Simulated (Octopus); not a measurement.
**SnH2F2 (SMILES [F][SnH2][F]) at PBE (scalar, in the pseudopotentials, pseudodojo_pbe potentials, pseudopotentials pseudodojo_pbe, grid spacing 0.15 angstrom)**

Aim: the energy change on altering one bond length of SnH2F2 at PBE (scalar, in the pseudopotentials, pseudodojo_pbe potentials, pseudopotentials pseudodojo_pbe, grid spacing 0.15 angstrom), from 2 runs. 

Program for the calculation: Octopus 16.4.

1 further run of the same task is left out (set aside as unsound or not needed).

## Step 1: The system as given

The species is SnH2F2 (5 atoms), meant as a singlet with charge 0. SMILES: `[F][SnH2][F]`. Geometry: relaxed at PBE0-D4/def2-TZVP.

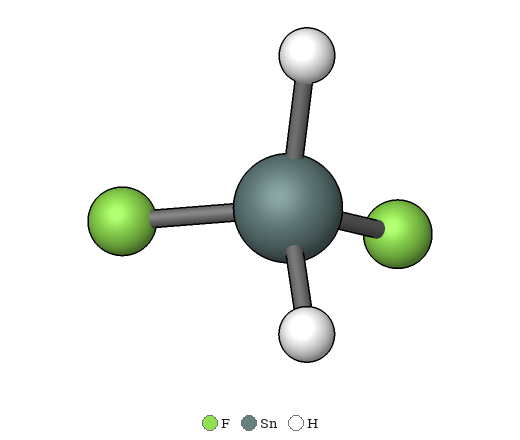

The structure, seen from a chosen angle (fluorine green, tin teal, hydrogen white).

## Step 2: Energy and forces at PBE (scalar, in the pseudopotentials, pseudodojo_pbe potentials, pseudopotentials pseudodojo_pbe, grid spacing 0.15 angstrom)

geometry.xyz

```xyz
5

F     -0.353500    -0.341540     1.749660
Sn     0.118900    -0.058440    -0.077940
F     -1.241200     1.125460    -0.704140
H     -0.097400    -1.532340    -0.880840
H      1.573200     0.806860    -0.086740
```

The run is started by

```console
OMP_NUM_THREADS=1 octopus > gs.log
```

What it wrote:

```text
Version                : 16.4
************************** Calculation Mode **************************
Input: [CalculationMode = gs]
Input: [SpinComponents = unpolarized]
******************************* Space ********************************
Octopus will run in 3 dimension(s).
Octopus will treat the system as periodic in 0 dimension(s).
Input: [AllElectronType = no]
Input: [PseudopotentialSet = pseudodojo_pbe]
Reading Coordinates from geometry.xyz
****************************** Species *******************************
  Species 'F'
    type             : pseudopotential
    file format      : UPF2
    valence charge   : 7.0
    atomic number    :   9
    form on file     : kleinman-bylander
    lmax             : 2
    llocal           : -1
    projectors per l : 2
    total projectors : 6
    application form : kleinman-bylander
    orbitals         :  4
    bound orbitals   :  4
  Species 'Sn'
    type             : pseudopotential
    file format      : UPF2
    valence charge   : 14.0
    atomic number    :  50
    form on file     : kleinman-bylander
    lmax             : 2
    llocal           : -1
    projectors per l : 2
    total projectors : 6
    application form : kleinman-bylander
    orbitals         :  9
    bound orbitals   :  9
  Species 'H'
    type             : pseudopotential
    file format      : UPF2
    valence charge   : 1.0
    atomic number    :   1
    form on file     : kleinman-bylander
    lmax             : 1
    llocal           : -1
    projectors per l : 2
    total projectors : 4
    application form : kleinman-bylander
    orbitals         :  1
    bound orbitals   :  1
***************************** Symmetries *****************************
Symmetry elements : (C2) 2*(sigma)
Symmetry group    : C2v
Input: [CurvMethod = curv_affine]
Input: [DerivativesStencil = stencil_star]
Input: [SmearingFunction = semiconducting]
Input: [SymmetrizeDensity = no]
******************************* States *******************************
Total electronic charge  =       30.000
Number of states         =       15
States block-size        =        4
************************** Parallelization ***************************
Info: Octopus will run in *serial*
******************************** Grid ********************************
Simulation Box:
  Type = minimum
  Radius  [A] =   5.000
Main mesh:
  Spacing [A] = ( 0.150, 0.150, 0.150)    volume/point [A^3] =      0.00337
  # inner mesh =     298209
  # total mesh =     380439
  Grid Cutoff [eV] =  1671.245006    Grid Cutoff [Ry] =   122.834253
Input: [StatesPack = yes]
Input: [StatesOrthogonalization = cholesky_serial]
**************************** Theory Level ****************************
Input: [TheoryLevel = kohn_sham]
Exchange-correlation:
  Exchange
    Perdew, Burke & Ernzerhof (GGA)
  Correlation
    Perdew, Burke & Ernzerhof (GGA)
****************************** Hartree *******************************
Input: [DressedOrbitals = no]
The chosen Poisson solver is 'interpolating scaling functions'
Input: [FilterPotentials = filter_TS]
Info: Pseudopotential for F
  Radii for localized parts:
    local part     =  1.2 A
    non-local part =  1.2 A
    orbitals       =  3.5 A
Info: Pseudopotential for Sn
  Radii for localized parts:
    local part     =  1.4 A
    non-local part =  1.5 A
    orbitals       =  6.2 A
Info: Pseudopotential for H
  Radii for localized parts:
    local part     =  1.0 A
    non-local part =  0.8 A
    orbitals       =  4.6 A
Input: [RelativisticCorrection = non_relativistic]
Input: [DFTULevel = dft_u_none]
Input: [MagneticConstrain = 0]
****************** Approximate memory requirements *******************
Mesh
  global  :       2.9 MiB
  local   :      11.6 MiB
  total   :      14.5 MiB
States
  real    :      43.5 MiB (par_kpoints + par_states + par_domains)
  complex :      87.1 MiB (par_kpoints + par_states + par_domains)
Info: Generating external potential
      done.
Input: [InteractionTiming = timing_exact]
Info: Octopus initialization completed.
Info: Starting calculation mode.
Info: Allocating ground state wave-functions
      Block       1 contains       4 states:       1 -       4
      Block       2 contains       4 states:       5 -       8
      Block       3 contains       4 states:       9 -      12
      Block       4 contains       3 states:      13 -      15
Info: Ground-state allocation done.
Info: Could not find 'restart/gs' directory for restart.
Info: No restart information will be read.
** Warning:
**   Unable to read wavefunctions.
**   Starting from scratch!
**************************** Eigensolver *****************************
Input: [Eigensolver = cg]
Input: [Preconditioner = pre_filter]
Input: [PreconditionerFilterFactor = 0.5000]
Input: [SubspaceDiagonalization = standard]
Input: [MixField = potential] (what to mix during SCF cycles)
Input: [MixingScheme = broyden]
Info: Mixing uses    4 steps and restarts after   20 steps.
Input: [LCAOStart = lcao_states]
Input: [LCAOScaleFactor = 1.000]
Input: [LCAOMaximumOrbitalRadius = 10.58 A]
Info: Double-precision storage for     4 extra orbitals will be allocated.
Info: Unnormalized total charge =     29.999049
Info: Renormalized total charge =     30.000000
Info: Setting up Hamiltonian.
Info: Performing initial LCAO calculation with     19 orbitals.
Info: Getting Hamiltonian matrix elements.
Eigenvalues [eV]
 #st  Spin   Eigenvalue      Occupation
   1   --   -32.036783       2.000000
   2   --   -31.998204       2.000000
   3   --   -26.615676       2.000000
   4   --   -26.515111       2.000000
   5   --   -26.446217       2.000000
   6   --   -26.380227       2.000000
   7   --   -26.157830       2.000000
   8   --   -14.991359       2.000000
   9   --   -13.261795       2.000000
  10   --   -12.807040       2.000000
  11   --   -12.764934       2.000000
  12   --   -12.523293       2.000000
  13   --   -12.450474       2.000000
  14   --   -11.158837       2.000000
  15   --    -9.497323       2.000000
Info: Ground-state restart information will be written to 'restart/gs'.
Info: SCF using real wavefunctions.
Info: Starting SCF iteration.
*********************** SCF CYCLE ITER #    1 ************************
 etot  = -3.61288519E+03 abs_ev   =  3.26E+00 rel_ev   =  5.48E-03
 ediff =        1.33E+02 abs_dens =  3.35E+00 rel_dens =  1.12E-01
Converged eigenvectors: 0
#  State  Eigenvalue [eV]  Occupation    Error
      1      -32.074254    2.000000   ( 2.1E-02)
      2      -32.039588    2.000000   ( 1.9E-02)
      3      -26.641210    2.000000   ( 1.5E-02)
      4      -26.541109    2.000000   ( 1.6E-02)
      5      -26.454563    2.000000   ( 1.1E-02)
      6      -26.389489    2.000000   ( 1.1E-02)
      7      -26.170223    2.000000   ( 1.3E-02)
      8      -15.247847    2.000000   ( 5.9E-02)
      9      -13.389635    2.000000   ( 3.4E-02)
     10      -12.911054    2.000000   ( 2.6E-02)
     11      -12.862723    2.000000   ( 2.6E-02)
     12      -12.585283    2.000000   ( 2.0E-02)
     13      -12.511794    2.000000   ( 2.2E-02)
     14      -11.484427    2.000000   ( 5.6E-02)
     15       -9.929659    2.000000   ( 4.7E-02)
                                                                     ^
*********************** SCF CYCLE ITER #    2 ************************
 etot  = -3.55612458E+03 abs_ev   =  2.82E+01 rel_ev   =  4.99E-02
 ediff =        2.09E+00 abs_dens =  1.21E+00 rel_dens =  4.04E-02
Converged eigenvectors: 0
#  State  Eigenvalue [eV]  Occupation    Error
      1      -29.971510    2.000000   ( 4.1E-02)
      2      -29.740347    2.000000   ( 3.2E-02)
      3      -27.578753    2.000000   ( 4.1E-03)
      4      -27.416000    2.000000   ( 4.5E-03)
      5      -27.393700    2.000000   ( 5.5E-03)
      6      -27.187022    2.000000   ( 6.3E-03)
      7      -26.598884    2.000000   ( 7.1E-03)
      8      -14.355718    2.000000   ( 4.1E-02)
      9      -11.209115    2.000000   ( 2.4E-02)
     10      -11.076548    2.000000   ( 4.8E-02)
     11      -11.003729    2.000000   ( 3.9E-02)
     12      -10.141135    2.000000   ( 2.5E-02)
     13      -10.041384    2.000000   ( 2.5E-02)
     14      -10.022008    2.000000   ( 3.2E-02)
     15       -9.376736    2.000000   ( 2.1E-02)
                                                                     ^
[eigenvalue tables of the cycles between left out]
*********************** SCF CYCLE ITER #    3 ************************
 etot  = -3.52472752E+03 abs_ev   =  1.50E+01 rel_ev   =  2.72E-02
 ediff =        1.15E+00 abs_dens =  5.03E-01 rel_dens =  1.68E-02
*********************** SCF CYCLE ITER #    4 ************************
 etot  = -3.53054113E+03 abs_ev   =  2.50E+00 rel_ev   =  4.56E-03
 ediff =        2.14E-01 abs_dens =  2.63E-01 rel_dens =  8.78E-03
*********************** SCF CYCLE ITER #    5 ************************
 etot  = -3.52230761E+03 abs_ev   =  5.71E+00 rel_ev   =  1.05E-02
 ediff =        3.03E-01 abs_dens =  1.01E-01 rel_dens =  3.36E-03
*********************** SCF CYCLE ITER #    6 ************************
 etot  = -3.51854806E+03 abs_ev   =  7.83E-01 rel_ev   =  1.44E-03
 ediff =        1.38E-01 abs_dens =  6.05E-02 rel_dens =  2.02E-03
*********************** SCF CYCLE ITER #    7 ************************
 etot  = -3.51822858E+03 abs_ev   =  6.09E-03 rel_ev   =  1.12E-05
 ediff =        1.17E-02 abs_dens =  9.93E-03 rel_dens =  3.31E-04
*********************** SCF CYCLE ITER #    8 ************************
 etot  = -3.51891450E+03 abs_ev   =  2.27E-01 rel_ev   =  4.19E-04
 ediff =        2.52E-02 abs_dens =  1.05E-02 rel_dens =  3.49E-04
*********************** SCF CYCLE ITER #    9 ************************
 etot  = -3.51924657E+03 abs_ev   =  1.23E-01 rel_ev   =  2.26E-04
 ediff =        1.22E-02 abs_dens =  3.44E-03 rel_dens =  1.15E-04
*********************** SCF CYCLE ITER #   10 ************************
 etot  = -3.51915468E+03 abs_ev   =  3.79E-02 rel_ev   =  6.98E-05
 ediff =        3.38E-03 abs_dens =  1.11E-03 rel_dens =  3.70E-05
*********************** SCF CYCLE ITER #   11 ************************
 etot  = -3.51908579E+03 abs_ev   =  3.77E-02 rel_ev   =  6.95E-05
 ediff =        2.53E-03 abs_dens =  8.75E-04 rel_dens =  2.92E-05
*********************** SCF CYCLE ITER #   12 ************************
 etot  = -3.51909048E+03 abs_ev   =  2.25E-03 rel_ev   =  4.15E-06
 ediff =        1.72E-04 abs_dens =  1.57E-04 rel_dens =  5.23E-06
*********************** SCF CYCLE ITER #   13 ************************
 etot  = -3.51910150E+03 abs_ev   =  4.84E-03 rel_ev   =  8.93E-06
 ediff =        4.05E-04 abs_dens =  1.45E-04 rel_dens =  4.83E-06
*********************** SCF CYCLE ITER #   14 ************************
 etot  = -3.51909578E+03 abs_ev   =  2.60E-03 rel_ev   =  4.79E-06
 ediff =        2.10E-04 abs_dens =  5.74E-05 rel_dens =  1.91E-06
*********************** SCF CYCLE ITER #   15 ************************
 etot  = -3.51909749E+03 abs_ev   =  7.66E-04 rel_ev   =  1.41E-06
 ediff =        6.27E-05 abs_dens =  2.18E-05 rel_dens =  7.26E-07
Converged eigenvectors: 0
#  State  Eigenvalue [eV]  Occupation    Error
      1      -29.143522    2.000000   ( 5.2E-07)
      2      -28.836699    2.000000   ( 5.6E-07)
      3      -27.086086    2.000000   ( 2.6E-06)
      4      -26.993856    2.000000   ( 2.2E-06)
      5      -26.978005    2.000000   ( 2.6E-06)
      6      -26.590789    2.000000   ( 2.1E-06)
      7      -25.996872    2.000000   ( 2.0E-06)
      8      -13.601659    2.000000   ( 4.8E-07)
      9      -10.313335    2.000000   ( 2.6E-06)
     10      -10.127843    2.000000   ( 9.5E-07)
     11      -10.101582    2.000000   ( 6.7E-07)
     12       -9.080865    2.000000   ( 3.9E-06)
     13       -9.025385    2.000000   ( 1.3E-06)
     14       -9.002513    2.000000   ( 2.3E-06)
     15       -8.365064    2.000000   ( 3.3E-06)
                                                                     ^
*********************** SCF CYCLE ITER #   16 ************************
 etot  = -3.51909746E+03 abs_ev   =  1.28E-04 rel_ev   =  2.36E-07
 ediff =        8.64E-07 abs_dens =  3.37E-06 rel_dens =  1.12E-07
Converged eigenvectors: 0
#  State  Eigenvalue [eV]  Occupation    Error
      1      -29.143517    2.000000   ( 1.4E-07)
      2      -28.836694    2.000000   ( 2.7E-07)
      3      -27.086088    2.000000   ( 7.4E-07)
      4      -26.993858    2.000000   ( 1.2E-06)
      5      -26.978008    2.000000   ( 7.1E-07)
      6      -26.590790    2.000000   ( 5.0E-07)
      7      -25.996870    2.000000   ( 3.2E-07)
      8      -13.601653    2.000000   ( 1.9E-07)
      9      -10.313329    2.000000   ( 9.9E-07)
     10      -10.127836    2.000000   ( 1.5E-07)
     11      -10.101574    2.000000   ( 3.4E-07)
     12       -9.080857    2.000000   ( 1.1E-06)
     13       -9.025377    2.000000   ( 7.8E-07)
     14       -9.002504    2.000000   ( 6.8E-07)
     15       -8.365056    2.000000   ( 1.1E-07)
                                                                     ^
Info: SCF converged in   16 iterations
** Warning:
**   Some of the states are not fully converged!
Info: Number of matrix-vector products:       4047
Octopus emitted 2 warnings.
```

Wall time 2.5 min (1 thread of Arm Neoverse N1, shared host); peak memory 0.28 GiB.

[end of part 1 of 2]
